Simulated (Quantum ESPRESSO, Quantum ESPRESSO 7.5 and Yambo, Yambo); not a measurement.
# A GW chain in Yambo: AlN (honeycomb monolayer)

How does a plane-wave GW calculation on AlN (honeycomb monolayer) run from the first input to the gap?

Calculated with Quantum ESPRESSO 7.5 and Yambo 5.3.0; PBE and many-body steps on it, plane waves.

## Step 1: The structure

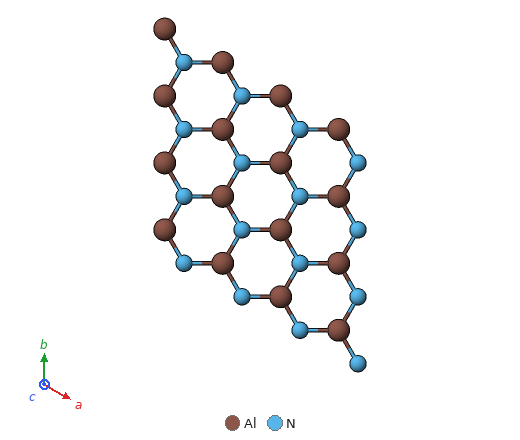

The cell as given, from above (aluminium brown, nitrogen blue). 4×4×1 cells are drawn.

The cell holds 2 atoms: 1 Al and 1 N. Cell: a = 3.127 Å, b = 3.127 Å, c = 14.000 Å, α = 90.0°, β = 90.0°, γ = 120.0°. Vacuum lies along c.

The structure was relaxed with PBE. The runs that relaxed it are not among those shown.

## Step 2: Ground state

This step: Quantum ESPRESSO 7.5; DFT, PBE, plane waves, norm-conserving pseudopotentials.

The ground-state density comes first.

Input file pw.in:

```
&control
  calculation = 'scf'
  prefix = 'x'
  outdir = 'o'
  pseudo_dir = 'pseudo'
/
&system
  ibrav = 0
  nat = 2
  ntyp = 2
  ecutwfc = 72.0
  nbnd = 9
  force_symmorphic = .true.
/
&electrons
  conv_thr = 1e-10
  electron_maxstep = 80
  mixing_beta = 0.5
/
ATOMIC_SPECIES
  Al 26.982 Al.upf
  N 14.007 N.upf
CELL_PARAMETERS angstrom
  3.1273653007 -0.0000000002 0.0000000000
  -1.5636826502 2.7083777974 0.0000000000
  0.0000000000 0.0000000000 14.0000000000
ATOMIC_POSITIONS crystal
  Al 0.3333333333 0.6666666667 0.5000000000
  N 0.6666666667 0.3333333333 0.5000000000
K_POINTS automatic
  12 12 1 0 0 0
```

Started as:

```sh
> OMP_NUM_THREADS=1 mpirun -n 4 pw.x -nk 4 -in pw.in > pw.out
```

Output:

```text
Program PWSCF v.7.5 starts

     This program is part of the open-source Quantum ESPRESSO suite
     for quantum simulation of materials; please cite
         "P. Giannozzi et al., J. Phys.:Condens. Matter 21 395502 (2009);
         "P. Giannozzi et al., J. Phys.:Condens. Matter 29 465901 (2017);
         "P. Giannozzi et al., J. Chem. Phys. 152 154105 (2020);
     in publications or presentations arising from this work. More details at
     Message from routine setup:
     using ibrav=0 with symmetry is DISCOURAGED, use correct ibrav instead

     G-vector sticks info

     bravais-lattice index     =            0
     lattice parameter (alat)  =       5.9099  a.u.
     unit-cell volume          =     800.2257 (a.u.)^3
     number of atoms/cell      =            2
     number of atomic types    =            2
     number of electrons       =         8.00
     number of Kohn-Sham states=            9
     kinetic-energy cutoff     =      72.0000  Ry
     charge density cutoff     =     288.0000  Ry
     scf convergence threshold =      1.0E-10
     mixing beta               =       0.5000
     number of iterations used =            8  plain     mixing
     Exchange-correlation= PBE
                           (   1   4   3   4   0   0   0)

     celldm(1)=   5.909864  celldm(2)=   0.000000  celldm(3)=   0.000000
     celldm(4)=   0.000000  celldm(5)=   0.000000  celldm(6)=   0.000000

     crystal axes: (cart. coord. in units of alat)
               a(1) = (   1.000000  -0.000000   0.000000 )
               a(2) = (  -0.500000   0.866025   0.000000 )
               a(3) = (   0.000000   0.000000   4.476612 )

     reciprocal axes: (cart. coord. in units 2 pi/alat)
               b(1) = (  1.000000  0.577350 -0.000000 )
               b(2) = (  0.000000  1.154701 -0.000000 )
               b(3) = ( -0.000000 -0.000000  0.223383 )
     Pseudo is Norm-conserving + core correction, Zval =  3.0
     Generated using ONCVPSP code by D. R. Hamann
     Using radial grid of 1876 points,  6 beta functions with:
     Pseudo is Norm-conserving + core correction, Zval =  5.0
     Generated using ONCVPSP code by D. R. Hamann
     Using radial grid of 1058 points,  4 beta functions with:
     Al                3.00    26.98200     Al( 1.00)
     N                 5.00    14.00700     N ( 1.00)

     12 Sym. Ops. (no inversion) found

   Cartesian axes

     site n.     atom                  positions (alat units)
         1        Al     tau(   1) = (  -0.0000000   0.5773503   2.2383058  )
         2        N      tau(   2) = (   0.5000000   0.2886751   2.2383058  )

     number of k points=    19
                       cart. coord. in units 2pi/alat
        k(    1) = (   0.0000000   0.0000000   0.0000000), wk =   0.0138889
        k(    2) = (   0.0000000   0.0962250   0.0000000), wk =   0.0833333
        k(    3) = (   0.0000000   0.1924501   0.0000000), wk =   0.0833333
        k(    4) = (   0.0000000   0.2886751   0.0000000), wk =   0.0833333
        k(    5) = (   0.0000000   0.3849002   0.0000000), wk =   0.0833333
        k(    6) = (   0.0000000   0.4811252   0.0000000), wk =   0.0833333
        k(    7) = (  -0.0000000  -0.5773503   0.0000000), wk =   0.0416667
        k(    8) = (   0.0833333   0.1443376   0.0000000), wk =   0.0833333
        k(    9) = (   0.0833333   0.2405626   0.0000000), wk =   0.1666667
        k(   10) = (   0.0833333   0.3367877   0.0000000), wk =   0.1666667
     [... 7 further rows ...]
        k(   18) = (   0.2500000   0.5292377   0.0000000), wk =   0.1666667
        k(   19) = (   0.3333333   0.5773503   0.0000000), wk =   0.0277778

     Dense  grid:    65915 G-vectors     FFT dimensions: (  32,  32, 144)

     Initial potential from superposition of free atoms

     starting charge       7.9975, renormalised to       8.0000
     Starting wfcs are    8 randomized atomic wfcs +    1 random wfcs

     per-process dynamical memory:    42.8 Mb

     Self-consistent Calculation

     iteration #  1     ecut=    72.00 Ry     beta= 0.50

     total energy              =     -25.20356632 Ry
     estimated scf accuracy    <       0.97460811 Ry

     iteration #  2     ecut=    72.00 Ry     beta= 0.50

     total energy              =     -25.47185890 Ry
     estimated scf accuracy    <       0.23366303 Ry

     iteration #  3     ecut=    72.00 Ry     beta= 0.50

     total energy              =     -25.50971420 Ry
     estimated scf accuracy    <       0.01026010 Ry

     iteration #  4     ecut=    72.00 Ry     beta= 0.50

     total energy              =     -25.51193347 Ry
     estimated scf accuracy    <       0.00667363 Ry

     iteration #  5     ecut=    72.00 Ry     beta= 0.50

     total energy              =     -25.51180838 Ry
     estimated scf accuracy    <       0.00066790 Ry

     iteration #  6     ecut=    72.00 Ry     beta= 0.50

     total energy              =     -25.51198693 Ry
     estimated scf accuracy    <       0.00019339 Ry

     iteration #  7     ecut=    72.00 Ry     beta= 0.50

     total energy              =     -25.51202036 Ry
     estimated scf accuracy    <       0.00000059 Ry

     iteration #  8     ecut=    72.00 Ry     beta= 0.50

     total energy              =     -25.51202150 Ry
     estimated scf accuracy    <       0.00000119 Ry

     iteration #  9     ecut=    72.00 Ry     beta= 0.50

     total energy              =     -25.51202147 Ry
     estimated scf accuracy    <       0.00000022 Ry

     iteration # 10     ecut=    72.00 Ry     beta= 0.50

     total energy              =     -25.51202153 Ry
     estimated scf accuracy    <          5.2E-09 Ry

     iteration # 11     ecut=    72.00 Ry     beta= 0.50

     total energy              =     -25.51202153 Ry
     estimated scf accuracy    <          1.5E-09 Ry

     iteration # 12     ecut=    72.00 Ry     beta= 0.50

     total energy              =     -25.51202153 Ry
     estimated scf accuracy    <          1.7E-10 Ry

     iteration # 13     ecut=    72.00 Ry     beta= 0.50

     End of self-consistent calculation

          k = 0.0000 0.0000 0.0000 (  8153 PWs)   bands (ev):

   -16.7951  -5.3909  -3.8423  -3.8423  -0.2263   1.8482   2.2438   3.9979
     4.2945

          k = 0.0000 0.0962 0.0000 (  8173 PWs)   bands (ev):

   -16.7209  -5.2957  -4.2255  -3.8986   0.0341   1.9525   2.4088   4.1933
     4.3559

          k = 0.0000 0.1925 0.0000 (  8202 PWs)   bands (ev):

   -16.5083  -5.1071  -5.0189  -4.0466   0.6303   2.2374   2.8744   4.5086
     4.7082

          k = 0.0000 0.2887 0.0000 (  8228 PWs)   bands (ev):

     [... further k-points ...]

     highest occupied, lowest unoccupied level (ev):    -3.1324   -0.2263

!    total energy              =     -25.51202153 Ry
     estimated scf accuracy    <          4.2E-12 Ry

     The total energy is the sum of the following terms:
     one-electron contribution =     -91.83502643 Ry
     hartree contribution      =      48.12729605 Ry
     xc contribution           =      -8.35592158 Ry
     ewald contribution        =      26.55163044 Ry

     convergence has been achieved in  13 iterations

     XML data file, charge density, pseudopotentials, collected wavefunctions

=------------------------------------------------------------------------------=
   JOB DONE.
=------------------------------------------------------------------------------=
```

Wall time 7.7 s (4 MPI ranks of Arm Neoverse V1, shared host); peak memory 0.33 GiB.

Numbers from this step:

```
total energy               : -347.1087 eV
gap                        : 2.906 eV
k of the valence top       : 0.3333, 0.3333, 0
k of the conduction bottom : 0, 0, 0
least direct gap           : 3.616 eV
```

The gap is indirect, with the least direct gap 0.71 eV higher.

## Step 3: Bands along the symmetry lines

Levels along a band path, at the cheap level, show where the edges lie and whether the meshes to come will hold them.

Input file pw.in:

```
&control
  calculation = 'bands'
  prefix = 'x'
  outdir = 'o'
  pseudo_dir = 'pseudo'
/
&system
  ibrav = 0
  nat = 2
  ntyp = 2
  ecutwfc = 72.0
  nbnd = 10
  force_symmorphic = .true.
/
&electrons
  conv_thr = 1e-9
  electron_maxstep = 80
  diago_full_acc = .true.
  diago_thr_init = 5e-6
/
ATOMIC_SPECIES
  Al 26.982 Al.upf
  N 14.007 N.upf
CELL_PARAMETERS angstrom
  3.1273653007 -0.0000000002 0.0000000000
  -1.5636826502 2.7083777974 0.0000000000
  0.0000000000 0.0000000000 14.0000000000
ATOMIC_POSITIONS crystal
  Al 0.3333333333 0.6666666667 0.5000000000
  N 0.6666666667 0.3333333333 0.5000000000
K_POINTS crystal
  25
  0.00000000 0.00000000 0.00000000 1
  0.06250000 0.00000000 0.00000000 1
  0.12500000 0.00000000 0.00000000 1
  0.18750000 0.00000000 0.00000000 1
  0.25000000 0.00000000 0.00000000 1
  0.31250000 0.00000000 0.00000000 1
  0.37500000 0.00000000 0.00000000 1
  0.43750000 0.00000000 0.00000000 1
  0.50000000 0.00000000 0.00000000 1
  0.47916667 0.04166667 0.00000000 1
  0.45833333 0.08333333 0.00000000 1
  0.43750000 0.12500000 0.00000000 1
  0.41666666 0.16666666 0.00000000 1
  0.39583333 0.20833333 0.00000000 1
  0.37500000 0.25000000 0.00000000 1
  0.35416666 0.29166666 0.00000000 1
  0.33333333 0.33333333 0.00000000 1
  0.29166666 0.29166666 0.00000000 1
  0.25000000 0.25000000 0.00000000 1
  0.20833333 0.20833333 0.00000000 1
  0.16666666 0.16666666 0.00000000 1
  0.12500000 0.12500000 0.00000000 1
  0.08333333 0.08333333 0.00000000 1
  0.04166667 0.04166667 0.00000000 1
  0.00000000 0.00000000 0.00000000 1
```

Output:

```text
[banner, memory and clock lines left out]
Program PWSCF v.7.5 starts

     Atomic positions and unit cell read from directory:
     o/x.save/

     Message from routine setup:
     using ibrav=0 with symmetry is DISCOURAGED, use correct ibrav instead

     G-vector sticks info

     bravais-lattice index     =            0
     lattice parameter (alat)  =       5.9099  a.u.
     unit-cell volume          =     800.2257 (a.u.)^3
     number of atoms/cell      =            2
     number of atomic types    =            2
     number of electrons       =         8.00
     number of Kohn-Sham states=           10
     kinetic-energy cutoff     =      72.0000  Ry
     charge density cutoff     =     288.0000  Ry
     Exchange-correlation= PBE
                           (   1   4   3   4   0   0   0)

     celldm(1)=   5.909864  celldm(2)=   0.000000  celldm(3)=   0.000000
     celldm(4)=   0.000000  celldm(5)=   0.000000  celldm(6)=   0.000000

     crystal axes: (cart. coord. in units of alat)
               a(1) = (   1.000000  -0.000000   0.000000 )
               a(2) = (  -0.500000   0.866025   0.000000 )
               a(3) = (   0.000000   0.000000   4.476612 )

     reciprocal axes: (cart. coord. in units 2 pi/alat)
               b(1) = (  1.000000  0.577350 -0.000000 )
               b(2) = (  0.000000  1.154701 -0.000000 )
               b(3) = ( -0.000000 -0.000000  0.223383 )
     Pseudo is Norm-conserving + core correction, Zval =  3.0
     Generated using ONCVPSP code by D. R. Hamann
     Using radial grid of 1876 points,  6 beta functions with:
     Pseudo is Norm-conserving + core correction, Zval =  5.0
     Generated using ONCVPSP code by D. R. Hamann
     Using radial grid of 1058 points,  4 beta functions with:
     Al                3.00    26.98200     Al( 1.00)
     N                 5.00    14.00700     N ( 1.00)

     12 Sym. Ops. (no inversion) found

   Cartesian axes

     site n.     atom                  positions (alat units)
         1        Al     tau(   1) = (  -0.0000000   0.5773503   2.2383058  )
         2        N      tau(   2) = (   0.5000000   0.2886751   2.2383058  )

     number of k points=    25
                       cart. coord. in units 2pi/alat
        k(    1) = (   0.0000000   0.0000000   0.0000000), wk =   0.0800000
        k(    2) = (   0.0625000   0.0360844   0.0000000), wk =   0.0800000
        k(    3) = (   0.1250000   0.0721688   0.0000000), wk =   0.0800000
[...]
[... 13 further rows ...]
        k(   24) = (   0.0416667   0.0721688   0.0000000), wk =   0.0800000
        k(   25) = (   0.0000000   0.0000000   0.0000000), wk =   0.0800000

     Dense  grid:    65915 G-vectors     FFT dimensions: (  32,  32, 144)

     The potential is recalculated from file :
     o/x.save/charge-density

     Starting wfcs are    8 randomized atomic wfcs +    2 random wfcs

     Band Structure Calculation

     End of band structure calculation

          k = 0.0000 0.0000 0.0000 (  8153 PWs)   bands (ev):

   -16.7951  -5.3909  -3.8424  -3.8424  -0.2263   1.8482   2.2438   3.9979
     4.2945   7.0145

          k = 0.0625 0.0361 0.0000 (  8169 PWs)   bands (ev):

   -16.7531  -5.3372  -4.0659  -3.8745  -0.0737   1.9073   2.3374   4.1092
     4.3297   7.0915

          k = 0.1250 0.0722 0.0000 (  8204 PWs)   bands (ev):

   -16.6305  -5.1788  -4.6305  -3.9639   0.3061   2.0768   2.6075   4.4211
     4.4250   7.1862

[...]
k = 0.0417 0.0722 0.0000 (  8190 PWs)   bands (ev):

   -16.7393  -5.3194  -4.1341  -3.8868  -0.0264   1.9268   2.3681   4.1456
     4.3410   7.1146

          k = 0.0000 0.0000 0.0000 (  8153 PWs)   bands (ev):

   -16.7951  -5.3909  -3.8424  -3.8424  -0.2263   1.8482   2.2438   3.9979
     4.2945   7.0145

     XML data file, pseudopotentials, collected wavefunctions
```

Elapsed: 4.3 s, on 4 MPI ranks; peak memory 0.27 GiB; 17 s of CPU time.

Numbers from this step:

```
gap                        : 2.906 eV
k of the valence top       : 0.3333, 0.3333, 0
k of the conduction bottom : 0, 0, 0
least direct gap           : 3.616 eV
```

The gap is 2.906 eV, as in the run before at this level.

The electronic bands at the labelled points (eV, zero at the top of the highest filled band; v1 is the highest filled band, c1 the lowest empty one):

| point | v4 | v3 | v2 | v1 | c1 | c2 | c3 | c4 |
| --- | --- | --- | --- | --- | --- | --- | --- | --- |
| Γ | -13.66 | -2.26 | -0.71 | -0.71 | 2.91 | 4.98 | 5.38 | 7.13 |
| M | -12.28 | -4.83 | -1.45 | -0.29 | 5.31 | 6.14 | 8.31 | 9.56 |
| K | -12.09 | -3.83 | -3.61 | 0.00 | 6.01 | 8.08 | 8.31 | 9.15 |
| Γ | -13.66 | -2.26 | -0.71 | -0.71 | 2.91 | 4.98 | 5.38 | 7.13 |

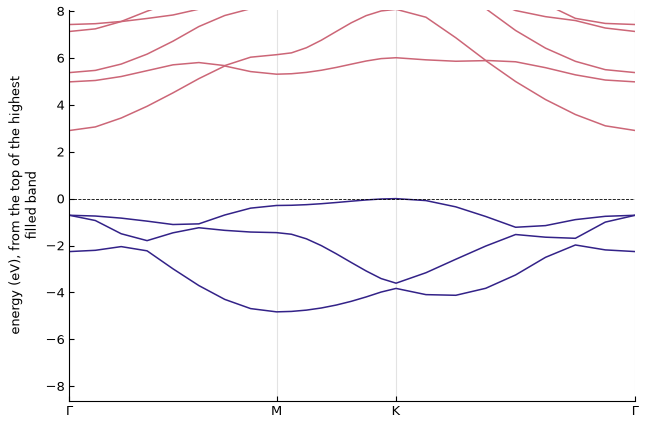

Electronic bands along the path; lines of filled and empty bands in two colours.

## Step 4: Empty states on the mesh, 9×9×1 mesh, 59 bands

The sums over transitions need many empty states on a uniform mesh; this step solves for them.

Input file pw.in:

```
&control
  calculation = 'nscf'
  prefix = 'x'
  outdir = 'o'
  pseudo_dir = 'pseudo'
/
&system
  ibrav = 0
  nat = 2
  ntyp = 2
  ecutwfc = 72.0
  nbnd = 59
  force_symmorphic = .true.
/
&electrons
  conv_thr = 1e-9
  electron_maxstep = 80
  diago_full_acc = .true.
  diago_thr_init = 5e-6
/
ATOMIC_SPECIES
  Al 26.982 Al.upf
  N 14.007 N.upf
CELL_PARAMETERS angstrom
  3.1273653007 -0.0000000002 0.0000000000
  -1.5636826502 2.7083777974 0.0000000000
  0.0000000000 0.0000000000 14.0000000000
ATOMIC_POSITIONS crystal
  Al 0.3333333333 0.6666666667 0.5000000000
  N 0.6666666667 0.3333333333 0.5000000000
K_POINTS automatic
  9 9 1 0 0 0
```

Output:

```text
[banner, memory and clock lines left out]
Program PWSCF v.7.5 starts

     Atomic positions and unit cell read from directory:
     o/x.save/

     Message from routine setup:
     using ibrav=0 with symmetry is DISCOURAGED, use correct ibrav instead

     G-vector sticks info

     bravais-lattice index     =            0
     lattice parameter (alat)  =       5.9099  a.u.
     unit-cell volume          =     800.2257 (a.u.)^3
     number of atoms/cell      =            2
     number of atomic types    =            2
     number of electrons       =         8.00
     number of Kohn-Sham states=           59
     kinetic-energy cutoff     =      72.0000  Ry
     charge density cutoff     =     288.0000  Ry
     Exchange-correlation= PBE
                           (   1   4   3   4   0   0   0)

     celldm(1)=   5.909864  celldm(2)=   0.000000  celldm(3)=   0.000000
     celldm(4)=   0.000000  celldm(5)=   0.000000  celldm(6)=   0.000000

     crystal axes: (cart. coord. in units of alat)
               a(1) = (   1.000000  -0.000000   0.000000 )
               a(2) = (  -0.500000   0.866025   0.000000 )
               a(3) = (   0.000000   0.000000   4.476612 )

     reciprocal axes: (cart. coord. in units 2 pi/alat)
               b(1) = (  1.000000  0.577350 -0.000000 )
               b(2) = (  0.000000  1.154701 -0.000000 )
               b(3) = ( -0.000000 -0.000000  0.223383 )
     Pseudo is Norm-conserving + core correction, Zval =  3.0
     Generated using ONCVPSP code by D. R. Hamann
     Using radial grid of 1876 points,  6 beta functions with:
     Pseudo is Norm-conserving + core correction, Zval =  5.0
     Generated using ONCVPSP code by D. R. Hamann
     Using radial grid of 1058 points,  4 beta functions with:
     Al                3.00    26.98200     Al( 1.00)
     N                 5.00    14.00700     N ( 1.00)

     12 Sym. Ops. (no inversion) found

   Cartesian axes

     site n.     atom                  positions (alat units)
         1        Al     tau(   1) = (  -0.0000000   0.5773503   2.2383058  )
         2        N      tau(   2) = (   0.5000000   0.2886751   2.2383058  )

     number of k points=    12
                       cart. coord. in units 2pi/alat
        k(    1) = (   0.0000000   0.0000000   0.0000000), wk =   0.0246914
        k(    2) = (   0.0000000   0.1283001   0.0000000), wk =   0.1481481
        k(    3) = (   0.0000000   0.2566001   0.0000000), wk =   0.1481481
[...]
k(   11) = (   0.2222222   0.5132002   0.0000000), wk =   0.2962963
        k(   12) = (   0.3333333   0.5773503   0.0000000), wk =   0.0493827

     Dense  grid:    65915 G-vectors     FFT dimensions: (  32,  32, 144)

     The potential is recalculated from file :
     o/x.save/charge-density

     Starting wfcs are    8 randomized atomic wfcs +   51 random wfcs

     Band Structure Calculation

     End of band structure calculation

          k = 0.0000 0.0000 0.0000 (  8153 PWs)   bands (ev):

   -16.7951  -5.3909  -3.8424  -3.8424  -0.2263   1.8482   2.2438   3.9979
     4.2945   7.0144   7.3737   8.8420   8.8420  11.0821  11.7507  14.2870
    14.9123  14.9123  17.3949  18.2180  18.4878  18.4878  19.2407  20.4651
[...]
28.7619  29.3086  30.6693

          k = 0.0000 0.1283 0.0000 (  8196 PWs)   bands (ev):

[...]
29.2581  29.3329  29.4145

          k = 0.0000 0.2566 0.0000 (  8226 PWs)   bands (ev):

[...]
25.5373  25.7559  27.1032  27.3202  27.4592  27.4943  27.4992  27.6545
    28.4730  28.6548  28.6947  28.8358  29.2462  29.2783  29.7437  30.6141
    31.1383  31.7160  31.7652

          k = 0.0000 0.3849 0.0000 (  8248 PWs)   bands (ev):

     [... further k-points ...]

     highest occupied, lowest unoccupied level (ev):    -3.1324   -0.2263

     XML data file, pseudopotentials, collected wavefunctions
```

Run time: 10 s. Hardware: 4 MPI ranks; peak memory 0.4 GiB.

Numbers from this step:

```yaml
gap: 2.906 eV
k_of_the_valence_top: 0.3333, 0.3333, 0
k_of_the_conduction_bottom: 0, 0, 0
least_direct_gap: 3.616 eV
k_points_computed: 12
lowest_point_of_the_top_converged_band_above_the_valence_top: 32.55 eV
```

On this mesh the gap is 2.906 eV.

[end of part 1 of 2]

[Paths, hosts, dates, memory and timing lines, banners, echoed tables and standing remarks are left out of the program output.]

[Logs are printed without paths, hosts, clocks, repeated set-up lines and the standing remarks that a program may print on its own settings, such as how far it seeks lower states.]

[Runs of the session that timed out or met a known fault of the program may be left out.]

[Hosts, paths, dates, database ids (printed as entryN), source tags and the programs' standing remarks are cut or masked in the printed files.]
